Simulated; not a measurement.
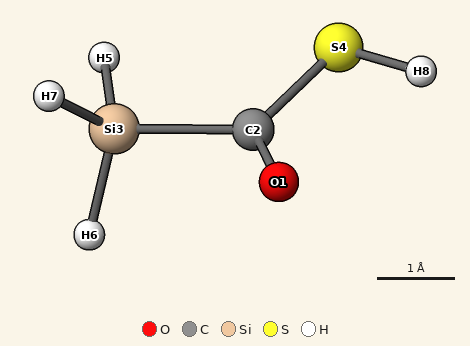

*The input geometry (ball-and-stick view, seen at a tilt; atoms are numbered from 1 in the order of the input).*

Bond lengths as drawn: C–O 1.20 Å, C–S 1.79 Å, C–Si 1.93 Å, H–S 1.35 Å and H–Si 1.48 Å.

## CH₄OSSi: single-point calculation

System: CH₄OSSi.
Method: RKS HSE06/def2-mTZVP.

The geometry comes from this level: PBE0-D4/def2-TZVP.

The input
```yaml
crystal:
  periodic: [false, false, false]
  atoms:
    - {symbol: O, position_ang: [-0.419104, -0.636159, 1.647322]}
    - {symbol: C, position_ang: [-0.256605, -0.512945, 0.463540]}
    - {symbol: Si, position_ang: [0.522678, 1.083251, -0.284292]}
    - {symbol: S, position_ang: [-0.707132, -1.766296, -0.725364]}
    - {symbol: H, position_ang: [0.605248, 0.964664, -1.761059]}
    - {symbol: H, position_ang: [-0.347482, 2.217461, 0.106219]}
    - {symbol: H, position_ang: [1.872458, 1.229038, 0.309787]}
    - {symbol: H, position_ang: [-1.177962, -2.636214, 0.188145]}
basis:
  gaussian: {orbitals: def2-mTZVP}
hamiltonian: {xc: {name: HSE06}}
charge: 1
output: {forces: true}
```

Run as:
```bash
dft run in.yaml --threads 2 --pin off --events-out ev --progress --plain --max-ram 4352MiB
```

What the program printed
```
Error: YAML parse error: error: line 15 column 1: unknown field `charge`, expected one of crystal, accuracy, basis, kpoints, hamiltonian, magnetization, projection, total_charge, correlation, batch, efield, external_charges, scf, relax, neb, saddle, md, ramp, phonons, dielectric, real_time, elastic, magnetic_configurations, gw, evaluate, workflow, output, checkpoint, execution
  --> <input>:15:1
   |
13 |   gaussian: {orbitals: def2-mTZVP}
14 | hamiltonian: {xc: {name: HSE06}}
15 | charge: 1
   | ^ unknown field `charge`, expected one of crystal, accuracy, basis, kpoints, hamiltonian, magnetization, projection, total_charge, correlation, batch, efield, external_charges, scf, relax, neb, saddle, md, ramp, phonons, dielectric, real_time, elastic, magnetic_configurations, gw, evaluate, workflow, output, checkpoint, execution
16 | output: {forces: true}
   |
```

Outcome

```tsv
quantity	value
outcome	refused by the program
hardware	2 threads of Arm Neoverse V1, 23 GiB of memory available, shared host
```

What went wrong

The input was spoiled on purpose: key. The program refused the input: “YAML parse error: error: line 15 column 1: unknown field `charge`, expected one of crystal, accuracy, basis, kpoints, hamiltonian, magnetization, projection, total_charge, correlation, batch, efield, external_charges, scf, relax, neb, saddle, md, ramp, phonons, dielectric, real_time, elastic, magnetic_configurations, …”

Run time: the run behind this (8 atoms in its input) lasted 0.05 s of wall time on 2 threads of Arm Neoverse V1. The machine was shared with other jobs. The program was a development build.
